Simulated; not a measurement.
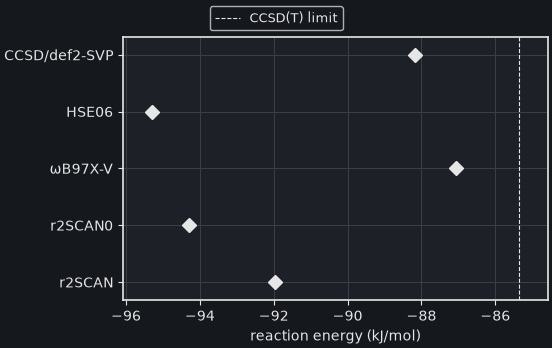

Electronic reaction energy of C₂H₉FSi₂ (F[SiH2]CC[SiH3]) + H₂ ([H][H]) → CH₅FSi (C[SiH2]F) + CH₆Si (C[SiH3]) (SMILES in brackets) at several levels (functionals in def2-TZVPP unless a basis is named), isolated molecules at PBE0-D4 triple-zeta geometries, minima by their frequencies, no zero-point or thermal terms. The line is frozen-core CCSD(T) at the basis limit (MP2 extrapolated from triple and quadruple zeta, plus CCSD(T) less MP2 in a smaller set). No dispersion term is added to HSE06, r2SCAN0 and r2SCAN. The distance of CCSD/def2-SVP to the limit includes basis error.

**Which level comes closest to the line (CCSD(T) limit), and which misses most?**

Closest ωB97X-V (−87.1 kJ/mol), against −85.4 kJ/mol; farthest HSE06 (−95.3 kJ/mol).

**Give the values.**

```csv
level,kJ/mol,less CCSD(T) limit
CCSD/def2-SVP,−88.2,−2.8
HSE06,−95.3,−9.9
ωB97X-V,−87.1,−1.7
r2SCAN0,−94.3,−8.9
r2SCAN,−92.0,−6.6
CCSD(T) limit,−85.4,0.0
```

Note: one conformer of each flexible molecule.
